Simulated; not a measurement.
# Magnetic state of 1 ML Co on Ir(001), 3 substrate layers from several starts, part 2 of 2

Does 1 ML Co on Ir(001), 3 substrate layers prefer parallel or opposed moments?

Plane-wave spin-polarised DFT; first run at PBE; each input names its own settings.

So far, largest site moment (μB): step 2 (start 1: ferro +) 1.89.

## Step 3: Run 2 (antiferro q=(1/2,1/2,0) +−)

Level of this step: PBE; plane-wave spin-polarised DFT, collinear, PAW, self-consistent single point; PAW set soft_1.

Wavevectors q are in fractions of the reciprocal vectors of the first cell as typed.

Now an order with opposed moments, at the same cutoff and smearing.

This order needs a doubled cell of 8 atoms.

Input file input.yaml:

```yaml
crystal:
  lattice:
    - [5.418136, 0.0, 0.0]
    - [2.709068, 2.709068, 0.0]
    - [0.0, 0.0, 19.595874]
  atoms:
    - { symbol: Ir, position: [0.0, 0.0, 0.357218] }
    - { symbol: Ir, position: [0.5, 0.0, 0.357218] }
    - { symbol: Ir, position: [0.0, 0.5, 0.454973] }
    - { symbol: Ir, position: [0.5, 0.5, 0.454973] }
    - { symbol: Ir, position: [0.0, 0.0, 0.552729] }
    - { symbol: Ir, position: [0.5, 0.0, 0.552729] }
    - { symbol: Co, position: [0.0, 0.5, 0.642782], spin: 2.0 }
    - { symbol: Co, position: [0.5, 0.5, 0.642782], spin: -2.0 }
magnetization:
  spin_polarized: true
kpoints:
  mp_grid: { grid: [7, 14, 1] }
hamiltonian:
  xc: pbe
  pseudopotentials: { kind: paw, paw: { folder: soft_1 } }
scf:
  occupations: { method: fermi_dirac, width: 0.15 }
  lower_state_search: "off"
checkpoint:
  write: ground.run
  compress: false
  write_wavefunctions: false
  write_every: 100000
```

Started as:

```console
$ dft run input.yaml --threads 4 --pin off --max-ram 8192MiB --backend cpu --events-out ev --progress --plain --runs-dir out
```

Numbers of over 12 decimals in the logs are rounded to 6 here.

What it wrote:

```text
[...]
Crystal: 8 atoms, lattice volume = 287.630 Å³
Basis set: ecut = 420 eV, 5633 PW (Γ)
Bands: 86, of which v1, the nominal top of the filled ones, is band 68 counted from 1 (67 counted from 0)
Symmetry: 8 space group operations
[...]
k-points: 20 of 98
[...]
Starting moments: Σ|m| = 4 μB on 2 of 8 sites
Starting magnetic order: antiferromagnet; a translation exchanges its spin sublattices: spin-degenerate at every k-point
[...]
SCF iter   1: F=—  HF=-81872.094297 eV  |F-HF|=—  |Δ(HF+E_count)|=         —  Δρ=9.13e-2 (↑9.13e-2 ↓9.13e-2)  dr2=1.93e2  dr2_m=6.52e0  M=0.000 μB ∫|m|=1.245 μB  β_m=0.30  ethr=3.10e-3  ⟨swp⟩=8.0  Hψ=7872  notcnv=0  defer=30
[...]
SCF iter  16: F=—  HF=-81868.244684 eV  |F-HF|=—  |Δ(HF+E_count)|=   4.76e-4  Δρ=1.17e-3 (↑1.17e-3 ↓1.17e-3)  dr2=4.00e-2  dr2_m=6.97e-4  M=0.000 μB ∫|m|=3.611 μB  β_m=0.30  ethr=7.01e-7  ⟨swp⟩=2.0  Hψ=1989  notcnv=0  defer=42
[...]
spin-set hold released at iteration 16 (site moments' squared step at or under half its running peak, from the soft ceiling on): the magnetisation degrees of freedom join the quasi-Newton model from the next iteration; the mixer history was flushed
SCF iter  17: F=—  HF=-81868.247546 eV  |F-HF|=—  |Δ(HF+E_count)|=   2.86e-3  Δρ=1.48e-3 (↑1.48e-3 ↓1.48e-3)  dr2=5.57e-2  dr2_m=1.95e-3  M=0.000 μB ∫|m|=3.637 μB  β_m=0.65  ethr=7.01e-7  ⟨swp⟩=2.0  Hψ=3037  notcnv=0  defer=42
[...]
SCF iter  27: F=-81868.251502 eV  HF=-81868.251502 eV  |F-HF|=2.36e-9  |Δ(HF+E_count)|=   2.00e-6  Δρ=2.17e-6 (↑2.17e-6 ↓2.16e-6)  dr2=2.26e-8  dr2_m=5.56e-9  M=0.000 μB ∫|m|=3.682 μB  ethr=7.35e-11  ⟨swp⟩=4.0  Hψ=4641  notcnv=0
SCF 1 converged in 27 iterations: F = -81868.251502 eV  dr2 = 2.26e-8
[...]
SCF converged after 27 iterations
Magnetization: 0.0000 μB (68.0000 up, 68.0000 down)
Absolute magnetization: 3.6875 μB (∫|ρ↑−ρ↓|, with the PAW one-centre terms)
[...]
Per-site moments (μB) at R_I (Å): [(-9.484014497808362e-17, 1.117489), (1.4783469183987747e-16, 1.117489), (-0.056068, 1.117489), (0.056068, 1.117489), (-3.905635832565077e-18, 1.074369), (-3.098393912369272e-17, 1.074369), (1.612305, 1.074369), (-1.612305, 1.074369)]
Free energy (F): -81868.251502 eV
[...]
Internal energy: -81867.265297 eV  (E = F + TS)
E sigma→0 (E₀):  -81867.758399 eV
Entropy (-TS):   -0.986205 eV (-123.276 meV/atom)
Fermi energy:    5.897104 eV
[...]
```

Run time: 24 s. Hardware: 4 threads of Arm Neoverse V2, shared host; peak memory 1.1 GiB; 94 s of CPU time.

Site moment by atom:

```
atom  site moment (μB)
 Ir1              0.00
 Ir2              0.00
 Ir3             -0.06
 Ir4              0.06
 Ir5              0.00
 Ir6              0.00
 Co7              1.61
 Co8             -1.61
```

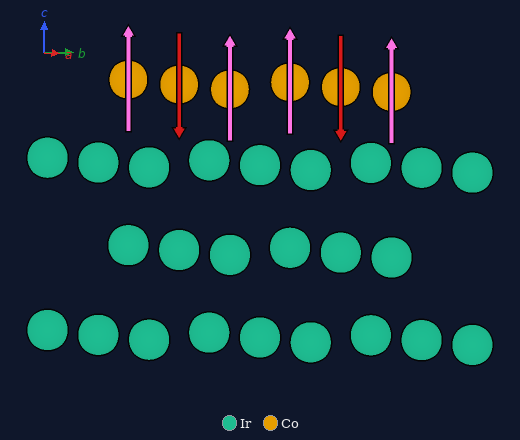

Site moment as arrows, the longest 1.61 μB. Up and down stand for the sign. Arrows give size and sign along the axis of quantisation, drawn up and down the page. The two directions have two colours. 1×2×1 cells are drawn. Some periodic images of atoms are drawn too.

The run ends antiferromagnetic, with moments up to 1.61 μB, 25.4 meV an atom above the first run in free energy.

## Step 4: Order 3, typed as antiferro q=(0,1/2,0) +−

The density is converged from the given moments; the state reached depends on that start.

This order needs a doubled cell of 8 atoms.

This run holds the same structure in another cell (a 5.418 → 2.709 Å, b 3.831 → 5.418 Å, γ 45.0 → 90.0°).

input.yaml, the sections that differ from step 3:

```yaml
crystal:
  lattice:
    - [2.709068, 0.0, 0.0]
    - [0.0, 5.418136, 0.0]
    - [0.0, 0.0, 19.595874]
  atoms:
    - { symbol: Ir, position: [0.0, 0.0, 0.357218] }
    - { symbol: Ir, position: [0.0, 0.5, 0.357218] }
    - { symbol: Ir, position: [0.5, 0.25, 0.454973] }
    - { symbol: Ir, position: [0.5, 0.75, 0.454973] }
    - { symbol: Ir, position: [0.0, 0.0, 0.552729] }
    - { symbol: Ir, position: [0.0, 0.5, 0.552729] }
    - { symbol: Co, position: [0.5, 0.25, 0.642782], spin: 2.0 }
    - { symbol: Co, position: [0.5, 0.75, 0.642782], spin: -2.0 }
kpoints:
  mp_grid: { grid: [14, 7, 1] }
# magnetization, hamiltonian, scf, checkpoint: as in step 3
```

What it wrote:

```text
[...]
Crystal: 8 atoms, lattice volume = 287.630 Å³
Basis set: ecut = 420 eV, 5651 PW (Γ)
Bands: 86, of which v1, the nominal top of the filled ones, is band 68 counted from 1 (67 counted from 0)
Symmetry: 4 space group operations
[...]
k-points: 32 of 98
[...]
Starting moments: Σ|m| = 4 μB on 2 of 8 sites
[...]
Per-site moments (μB) at R_I (Å): [(8.963086588269007e-17, 1.117489), (-9.903225992655541e-17, 1.117489), (0.065900, 1.117489), (-0.065900, 1.117489), (2.3266369816608086e-16, 1.074369), (-1.790113077980134e-16, 1.074369), (1.715273, 1.074369), (-1.715273, 1.074369)]
Free energy (F): -81868.351280 eV
[...]
Internal energy: -81867.418759 eV  (E = F + TS)
E sigma→0 (E₀):  -81867.885020 eV
Entropy (-TS):   -0.932520 eV (-116.565 meV/atom)
Fermi energy:    5.927560 eV
[...]
[key lines of the parts left out:]
SCF converged after 29 iterations
Magnetization: 0.0000 μB (68.0000 up, 68.0000 down)
```

It took 38 s on 4 threads; peak memory 1.3 GiB; 2.5 min of CPU time.

Site moment by atom:

```csv
atom,site moment (μB)
Ir1,0.00
Ir2,0.00
Ir3,0.07
Ir4,-0.07
Ir5,0.00
Ir6,0.00
Co7,1.72
Co8,-1.72
```

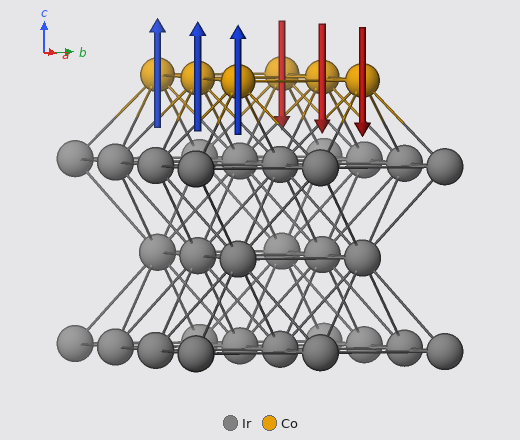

Site moment as arrows, the longest 1.72 μB. Up and down stand for the sign. Arrows give size and sign along the axis of quantisation, drawn up and down the page. The two directions have two colours. 3×1×1 cells are drawn. Some periodic images of atoms are drawn too.

The run ends antiferromagnetic, with moments up to 1.72 μB, 12.9 meV an atom above the first run in free energy.

## Step 5: Energies of the orders

Lowest of the starts tried; no proof of the ground state. Ranking, by row:

```csv
typed order,final state,order kept,energy over the lowest (meV an atom),energy (meV a magnetic atom),largest moment (μB),net moment (μB a cell),atoms
ferro +,ferromagnetic,yes,0,0,1.894,2.086,4
"antiferro q=(0,1/2,0) +-",antiferromagnetic,yes,12.94,51.77,1.715,0,8
"antiferro q=(1/2,1/2,0) +-",antiferromagnetic,yes,25.41,101.7,1.612,0,8
```

## Step 6: Do the couplings give these energies?

Couplings from a run on the lowest state (constrained moments), the nearest shells, then any above a tenth of the largest J:

```csv
pair,distance (Å),mean J (meV),range within the shell (meV)
Co–Co,2.71,16.5,0
Co–Co,3.83,-1.22,0
Co–Co,5.42,-0.788,0
Co–Co,6.06,-0.0768,0
Co–Co,7.66,0.0609,0
Co–Co,8.13,-0.381,0
```

With E = −Σ J e·e over ordered pairs, summed pair by pair out to 8.57 Å, the orders cost (meV a magnetic atom):

| typed order | self-consistent | from the couplings |
| --- | --- | --- |
| ferro + | 0.0 | 0.0 |
| antiferro q=(0,1/2,0) +- | 51.8 | 58.2 |
| antiferro q=(1/2,1/2,0) +- | 101.7 | 127.9 |

## Step 7: Outcome

| Item | Value |
| --- | --- |
| lowest state found | ferromagnetic (typed ferro +) |
| largest site moment in that state | 1.89 μB |
| net moment a cell in that state | 2.09 μB |
| next state | antiferromagnetic, 51.8 meV a magnetic atom higher |

**Reading.** Of the runs that finished, the ferromagnetic state from the start «ferro +» lies lowest, with moments up to 1.89 μB, 52 meV a magnetic atom below the next, an antiferromagnetic state. The couplings rank the orders as the self-consistent runs do; the largest miss is 26.3 meV, on an order at 102 meV. These are free energies at a smearing of 0.15 eV; extrapolated to zero width the step to the next state is 72.6 meV a magnetic atom.

Caveats: Only free energies at a smearing of 0.15 eV are compared; with states at the Fermi level the differences shift at zero width. Only 3 distinct collinear end states were compared; further patterns, canted and longer-period orders are not in the ranking. The program's own search for lower states was off in the run that this rests on.

[Logs and program files are shortened in this print: banners, set-up blocks, solver, clock and traceback lines can be left out without a mark of their own.]

[Logs are printed without paths, hosts, clocks, repeated set-up lines and the standing remarks that a program may print on its own settings, such as how far it seeks lower states.]

[Hosts, paths, dates, database ids (printed as entryN), source tags and the programs' standing remarks are cut or masked in the printed files.]

[Where a cell is said to come from a database of computed structures, the database is the Materials Project.]
